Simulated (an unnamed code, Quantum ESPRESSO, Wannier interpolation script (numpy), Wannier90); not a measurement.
# Do two codes agree on the Hall response of 1T PtSSe monolayer?, part 2 of 2

Aim: run one cell of 1T PtSSe monolayer through two programs and see how far the Hall conductivities agree.

unnamed code, and Quantum ESPRESSO with Wannier90; PBE, plane waves, spinors with spin–orbit coupling; Wannier interpolation.

So far. Step 7 (Interpolation on dense meshes): On the meshes from coarse to fine the spin Hall component z:xy at 100 K reads -0.061, -0.062 and -0.062 (hbar/e) e²/h. The value is small. Step 8 (The state with spin–orbit coupling, Quantum ESPRESSO): The run, held to time reversal, converged; its Fermi energy lies at 0.39 eV on this program's zero.

## (9) Non-self-consistent run

Level of this step: PBE plane-wave DFT on spinors with spin-orbit coupling, PseudoDojo norm-conserving fully relativistic potentials (Quantum ESPRESSO).

This interface needs every point of a uniform mesh, without symmetry, and many empty states for the outer window.

Contents of nscf.in:

```
&control
  calculation = 'nscf', prefix = 'w', outdir = './tmp', pseudo_dir = './pseudo', verbosity = 'low'
/
&system
  ibrav = 0, nat = 3, ntyp = 3
  ecutwfc = 73
  occupations = 'smearing', smearing = 'fd', degauss = 0.003675
  nbnd = 112
  noncolin = .true., lspinorb = .true.
  nosym = .true., noinv = .true.
/
&electrons
  conv_thr = 1e-09, mixing_beta = 0.4, mixing_mode = 'plain', electron_maxstep = 100, diago_full_acc = .true.
/
CELL_PARAMETERS angstrom
 3.66069262 0.00000000 -0.00000000
 -1.83034631 3.17025281 0.00000000
 -0.00000000 0.00000000 15.86000000
ATOMIC_SPECIES
 Pt 1.0 Pt.upf
 S 1.0 S.upf
 Se 1.0 Se.upf
ATOMIC_POSITIONS crystal
 Pt 0.00000000 -0.00000000 0.50275562
 S 0.33333333 0.66666667 0.57868319
 Se 0.66666667 0.33333333 0.41856118
K_POINTS crystal
16
 0.0000000000 0.0000000000 0.0000000000 0.06250000
 0.0000000000 0.2500000000 0.0000000000 0.06250000
 0.0000000000 0.5000000000 0.0000000000 0.06250000
 ... (the rest of the uniform mesh)
```

Run with:

```bash
$ OMP_NUM_THREADS=1 mpirun -n 4 pw.x -nk 4 -in nscf.in > nscf.out
```

Log:

```text
[excerpt: banner, timings and solver notes left out]
[banner, memory and clock lines left out]
     bravais-lattice index     =            0
     lattice parameter (alat)  =       6.9177  a.u.
     unit-cell volume          =    1242.1011 (a.u.)^3
     number of atoms/cell      =            3
     number of atomic types    =            3
     number of electrons       =        40.00
     number of Kohn-Sham states=          112
     kinetic-energy cutoff     =      73.0000  Ry
     charge density cutoff     =     292.0000  Ry
[...]
12.5432  12.5482  12.9134  12.9211  12.9884  12.9997  13.3488  13.3583
    13.5657  13.5669  14.7811  14.8554  15.1998  15.2853  15.5135  15.5555
    15.6953  15.8290  16.4517  16.4711  16.6919  16.7052  17.0281  17.0996
    17.3594  17.3762  17.8567  17.8727  18.2822  18.3170  19.3495  19.4153
    19.7758  19.8480  19.9672  20.0337  20.1868  20.2187  20.7750  20.8052
     the Fermi energy is     0.2645 ev
     (compare with:     0.3930 eV, computed in scf)
     XML data file, pseudopotentials, collected wavefunctions
```

## (10) The interface to Wannier90

Overlaps between neighbouring points give spreads and the position operator; the spin matrices serve the spin current.

Contents of pw2wan.in:

```
&inputpp
  outdir = './tmp', prefix = 'w', seedname = 'w'
  write_mmn = .true., write_amn = .true., write_spn = .true., spn_formatted = .true.
/
```

Run with:

```bash
$ OMP_NUM_THREADS=1 mpirun -n 4 pw2wannier90.x -in pw2wan.in > pw2wannier90.out
```

Log:

```text
[excerpt: banner, timings and solver notes left out]
[banner, memory and clock lines left out]
     Reading nscf_save data
     ./tmp/w.save/
     IMPORTANT: XC functional enforced from input :
     Exchange-correlation= PBE
                           (   1   4   3   4   0   0   0)
     Any further DFT definition will be discarded
     Please, verify this is what you really want
     Reading collected, re-writing distributed wavefunctions
      Spin CASE ( non-collinear )
  Wannier mode is: standalone
  -----------------
  *** Reading nnkp
  -----------------
[...]
0.000000    0.000000    2.178214  2  1  1    1.000000
[... cut ...]
  *** Compute  A projections
  Number of local k points =       16
  AMN calculated
  ---------------
  *** Compute  M
  ---------------
  Number of local k points =       16
  MMN calculated
  ------------------
  *** Compute  Spin
  ------------------
  Number of local k points =       16
  SPIN calculated
  *** Orbital terms are not computed
  *** SHC terms are not computed
  ----------------
  *** Write bands
  ----------------
  *** Plot info is not printed
  *** Parity info is not printed
  ------------
  *** Stop pp
  ------------
     Internal routines:
     Internal routines:
```

## (11) Wannier90

The subspace is chosen for smoothness across the zone with the frozen states kept; with no localisation steps the functions are the projections of the trial orbitals on that subspace.

Contents of w.win:

```
num_wann = 28
num_bands = 94
exclude_bands = 1-18
dis_win_max = 19.37
dis_froz_max = 4.15
dis_num_iter = 40
dis_conv_tol = 1e-7
dis_mix_ratio = 0.8
num_iter = 0
conv_tol = 1e-6
conv_window = 4
num_print_cycles = 50
guiding_centres = true
spinors = true
spn_formatted = true
write_u_matrices = true
begin projections
f=0.000000,-0.000000,0.502756:s;d
f=0.333333,0.666667,0.578683:s;p
f=0.666667,0.333333,0.418561:s;p
end projections
begin unit_cell_cart
ang
 3.66069262 0.00000000 -0.00000000
 -1.83034631 3.17025281 0.00000000
 -0.00000000 0.00000000 15.86000000
end unit_cell_cart
begin atoms_frac
Pt 0.00000000 -0.00000000 0.50275562
S 0.33333333 0.66666667 0.57868319
Se 0.66666667 0.33333333 0.41856118
end atoms_frac
mp_grid = 4 4 1
begin kpoints
 0.0000000000 0.0000000000 0.0000000000
 0.0000000000 0.2500000000 0.0000000000
 0.0000000000 0.5000000000 0.0000000000
 ... (the rest of the uniform mesh)
end kpoints
```

Run with:

```bash
$ OMP_NUM_THREADS=1 mpirun -n 4 wannier90.x w > wannier90.out
```

Log:

```text
[excerpt: banners, tables of k-points and intermediate centres left out]
                                    SYSTEM
                                    ------
                              Lattice Vectors (Ang)
                    a_1     3.660693   0.000000  -0.000000
                    a_2    -1.830346   3.170253   0.000000
                    a_3    -0.000000   0.000000  15.860000
                   Unit Cell Volume:     184.06039  (Ang^3)
                        Reciprocal-Space Vectors (Ang^-1)
                    b_1     1.716392   0.990960   0.000000
[...]
 All done: wannier90 exiting
```

Wannier90's subspace iteration was stopped at its cap, which is common practice; the check of the interpolation is the first test of the model.

Numbers from this step:

```
gauge-invariant spread : 28.69 Å²
diagonal spread        : 0.04012 Å²
off-diagonal spread    : 10.30 Å²
total spread           : 39.03 Å²
```

Interpolated by postw90 (geninterp) along a path through the zone, the model misses the run's bands near the Fermi energy by 32 meV r.m.s. (147 meV at most).

## (12) Berry-phase sums

The same sums are made on Wannier90's model.

A script takes Wannier90's subspace and gauge as they are, with no iterations of its own, and reads the exact spin matrices. Pairs of states closer than 0.02 eV are damped in the spin and orbital sums (the key broadening serves the optics alone). Meshes are rounded to multiples of the Wannier mesh, and the results are averaged over the point group, which imposes its zeros and equalities. The cell holds 15.9 Å along the normal, vacuum included. Logs give S/cm of that cell; tables and results give the sheet's conductance, and components with a current or field along the normal have no meaning.

Contents of berry.in:

```
seed = w
model = wannier90
reduce_mesh = true
fermi_energy = 0.40806
temperature = 100
threads = 4
meshes = 52 52 1  112 112 1  164 164 1
outer_window = -14.7 19.37
frozen_window = -14.7 4.15
broadening = 0.2
plane = -0.5 -0.5 -0.0  1 0 0  0 1 0
plane_points = 61
```

Run with:

```bash
$ python berry.py berry.in
```

Log:

```text
Wannier interpolation of Berry-phase quantities

 bands 94, functions 28, k-points 16 (4 4 1), neighbours 8
 states in the outer window: 74 to 92; frozen: 26 to 26
 subspace: Omega_I = 28.6872 A^2 [...]; least singular value of the projections 3.31e-01; [...]; share on the trial orbitals 0.9565
 total spread 39.0251 A^2
   n      centre (A)                     spread (A^2)
   1    0.0000    0.0000    7.3962     1.9054
   2    0.0000    0.0000    7.3962     1.9054
   3    0.0000    0.0000    7.9781     0.9590
   4    0.0000    0.0000    7.9781     0.9590
   5    0.0000   -0.0007    7.9657     0.9757
   6    0.0000   -0.0007    7.9657     0.9757
[...]
sums are averaged over 12 operations of the point group (6 with time reversal)
 model ready after 0 s

 anomalous Hall conductivity at the Fermi level (S/cm)
   mesh            T = 0: yz          zx          xy    |  T: yz          zx          xy       seconds   points summed
   52   52    1          0.0         0.0         0.0  |         0.0         0.0         0.0       1.0      2704
  112  112    1          0.0         0.0         0.0  |         0.0         0.0         0.0       0.5      1280
  164  164    1          0.0         0.0         0.0  |         0.0         0.0         0.0       1.0      2576
 mesh 52 52 1: spin Hall z:xy x:yz y:zx     -11.6      -9.4     -10.1; orbital    -179.8    -124.8     -11.4; Nernst   0.000   0.000   0.000
 mesh 112 112 1: spin Hall z:xy x:yz y:zx     -11.6      -9.4     -10.1; orbital    -179.8    -124.8     -11.4; Nernst   0.000   0.000   0.000
 mesh 164 164 1: spin Hall z:xy x:yz y:zx     -11.6      -9.4     -10.1; orbital    -179.8    -124.8     -11.4; Nernst   0.000   0.000   0.000
 largest part removed by the averaging on the shifted mesh 52 52 1 (noise of model and mesh): ahc 0, shc 0, ohc 0

 at the Fermi level, T = 100 K: states below 22.000, density of states 0.000 /eV a cell
[...]
plasma energies xx yy zz (eV):    0.000    0.000    0.000
[...]
spin Hall conductivity ((hbar/e) S/cm); rows current, columns field
   x         0.4        0.0        0.0
             0.0       -0.4       -9.4
             0.0       10.1        0.0
   y         0.0       -0.4        9.4
            -0.4        0.0        0.0
           -10.1        0.0        0.0
   z         0.0      -11.6        0.0
            11.6        0.0        0.0
             0.0        0.0        0.0
 orbital (atom-centred) Hall conductivity ((hbar/e) S/cm); rows current, columns field
   x        54.7        0.0        0.0
             0.0      -54.7     -124.8
             0.0       11.4        0.0
   y         0.0      -54.7      124.8
           -54.7        0.0        0.0
           -11.4        0.0        0.0
   z         0.0     -179.8        0.0
           179.8        0.0        0.0
             0.0        0.0        0.0
[...]
curvature map on 61 x 61 points: largest |Omega| x y z (A^2)        0.6        0.6        0.6

 done after 4 s
```

Elapsed: 4.8 s, on 4 threads; peak memory 0.14 GiB; 12 s of CPU time.

The model follows the run's bands within 2.24 eV of the Fermi energy to 32 meV r.m.s. and 147 meV at worst, inside the 50 and 400 meV that were set as limits.

On the meshes from coarse to fine the spin Hall component z:xy at 100 K reads -0.047, -0.047 and -0.047 (hbar/e) e²/h. The value is small.

## (13) Side by side

Potentials: PAW in the unnamed code, norm-conserving in Quantum ESPRESSO. Cutoffs 420 and 993.2 eV, self-consistent meshes 7×7×1 and 7×7×1, smearing 0.05 and 0.05 eV.

```
                                              quantity  unnamed  Quantum ESPRESSO
                spin Hall conductivity ((hbar/e) e²/h)   -0.062            -0.047
miss along the path near the Fermi energy, r.m.s. (eV)  0.03732            0.0322
```

The runs together. Spin Hall conductivity against shift of the Fermi energy, zero at the neutral filling; values in (hbar/e) e²/h:

```csv
shift of the Fermi energy (eV),unnamed code,Quantum ESPRESSO
-1.4,-0.787,-0.986
-1.2,-0.354,-0.384
-1.0,0.023,0.843
-0.8,-0.145,0.1
-0.6,-0.0630,-0.047
-0.4,-0.062,-0.047
-0.2,-0.062,-0.047
0.0,-0.062,-0.047
0.2,-0.062,-0.047
0.4,-0.062,-0.047
0.6,-0.062,-0.0460
0.8,-0.007,0.102
1.0,-0.249,0.097
1.2,-0.0940,-0.418
1.4,-1.50,-1.43
```

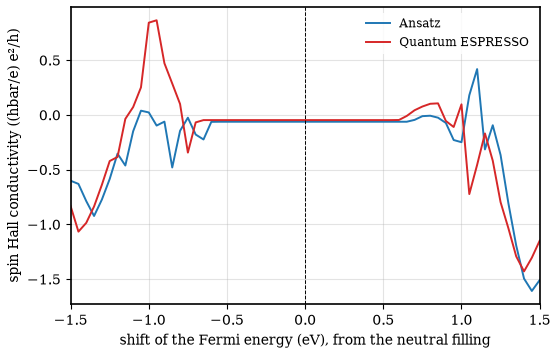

Spin Hall conductivity against shift of the Fermi energy.

## (14) Outcome

```
spin Hall conductivity, unnamed           : -0.062 (hbar/e) e²/h
spin Hall conductivity, Quantum ESPRESSO  : -0.047 (hbar/e) e²/h
direct gap between filled and empty bands : open
Z₂ index of the sheet                     : 0
```

What this shows: The spin Hall conductivities, -0.062 and -0.047, differ by 24 % of the larger, more than the last mesh step of either sum. The cause can lie in the models or in the self-consistent states themselves; these runs don't tell which. The Z₂ index is 0: no edge states are protected by time reversal. The zeros of the two scans lie at different places in the gap, so features outside it appear shifted against each other. Both models are summed by one script on like meshes, so this tests the states and the Wannier functions, not the sum. The spin operators differ too: projected for the unnamed code, exact for Quantum ESPRESSO. The orbital Hall values in the logs, -0.759 and -0.736, use the same shells but different trial orbitals. Only the intrinsic part is computed; wherever there are carriers, scattering adds side-jump and skew parts of either sign.

[Logs and program files are shortened in this print: banners, set-up blocks, solver, clock and traceback lines can be left out without a mark of their own.]

[Logs are printed without paths, hosts, clocks, repeated set-up lines and the standing remarks that a program may print on its own settings, such as how far it seeks lower states.]

[Hosts, paths, dates, database ids (printed as entryN), source tags and the programs' standing remarks are cut or masked in the printed files.]

[Where a cell is said to come from a database of computed structures, the database is the Materials Project.]

[Lattice constants of own cells that a recipe calls measured were typed without a cited source.]

[This study's Quantum ESPRESSO runs used version 7.5.]
